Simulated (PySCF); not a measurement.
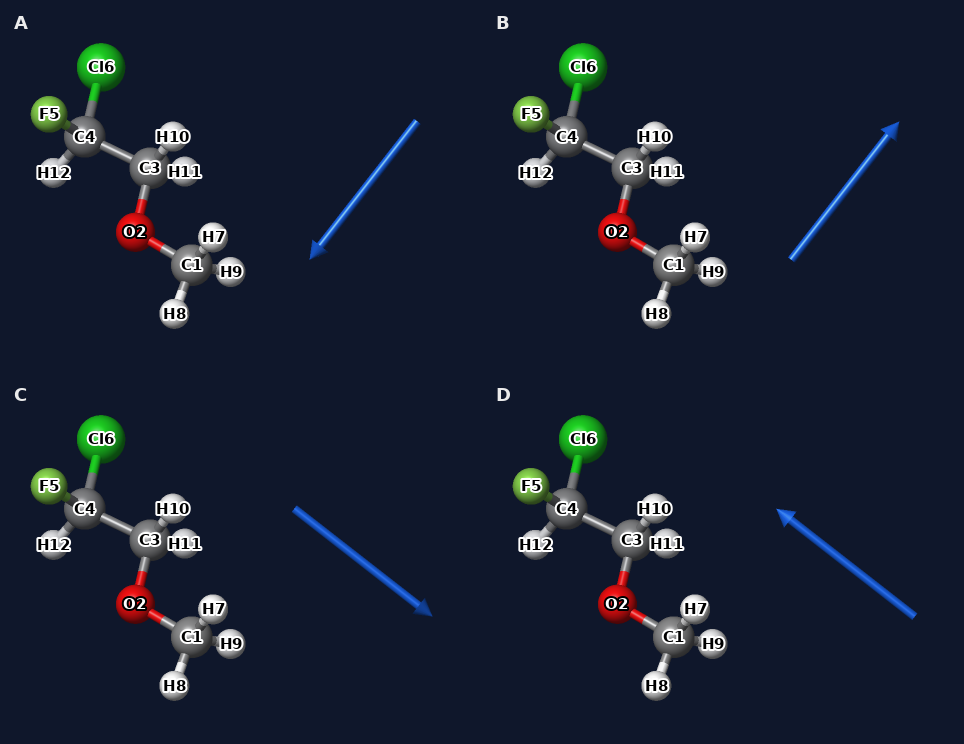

The same molecule four times, each with an arrow. The computed structure is the end point of a GFN2-xTB optimisation. No frequency run is at hand to confirm it as a minimum. Method: CAM-B3LYP/def2-SVPD, gas phase (PySCF 2.14.0).

> Which arrow points along the dipole moment, from the negative to the positive end?

C. The dipole moment is 2.69 D; it points from the side of F5 to the side of H9 (the outermost atoms at the two ends).

Time and hardware: the TDDFT CAM-B3LYP/def2-SVPD run behind this (12 atoms in its input) took 32 s (wall time) on one thread (processor not recorded).
